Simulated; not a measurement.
System: HfH$_{3}$, space group Cmm2, 4 atoms in the cell.

```cif
data_structure
_symmetry_space_group_name_H-M 'Cmm2'
_symmetry_Int_Tables_number 35
_cell_length_a 3.1729
_cell_length_b 5.1218
_cell_length_c 6.2494
_cell_angle_alpha 90.000
_cell_angle_beta 90.000
_cell_angle_gamma 90.000
_cell_volume 101.56
loop_
_atom_site_label
_atom_site_type_symbol
_atom_site_symmetry_multiplicity
_atom_site_Wyckoff_symbol
_atom_site_fract_x
_atom_site_fract_y
_atom_site_fract_z
_atom_site_occupancy
Hf1 Hf 2 a 0.00000 0.00000 0.35581 1
H1 H 4 d 0.13204 0.00000 0.03691 1
H2 H 2 b 0.50000 0.00000 0.55639 1
```

Computed with an electronic-structure code: DFT PBE, scalar-relativistic, plane waves, PAW, no spin polarisation, 18×18×8 k mesh, 420 eV cutoff, Gaussian smearing of 0.1 eV.

What does the calculation give for the electronic structure? The path is Γ–Y–C0|Σ0–Γ–Z–A0|E0–T–Y|Γ–S–R–Z–T.

A metal: 1 band crosses the Fermi level along this path. Bands cross the Fermi level on Y–C0, Σ0–Γ, Z–A0, E0–T, Γ–S and R–Z, and not on Γ–Y, Γ–Z, T–Y, S–R and Z–T. At Z the nearest levels lie 1.94 eV below and 1.10 eV above the Fermi level. The density of states at the Fermi level is about 1.4 per eV and cell (mean within 0.25 eV), or 0.34 per atom.

The structure is an invented one, so it need not be a known or stable phase. Spin-orbit coupling is left out, which matters for Hf.

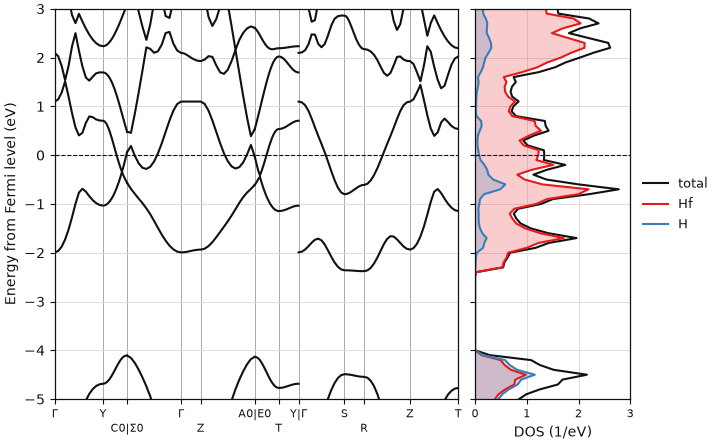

Band structure and density of states. Energies are counted from the Fermi level. The partial curves are projected on Löwdin-orthogonalised atomic shells.

Run time: the PBE single point behind this (4 atoms in its input) needed 5.9 min on one thread of AMD EPYC (Zen 3), with a peak memory of 0.9 GiB. Command: `dft run input.yaml --threads 1 --pin off --max-ram 2560MiB --backend cpu --events-out ev --progress --plain --runs-dir out`. The host was shared with other jobs. The program was a development build.
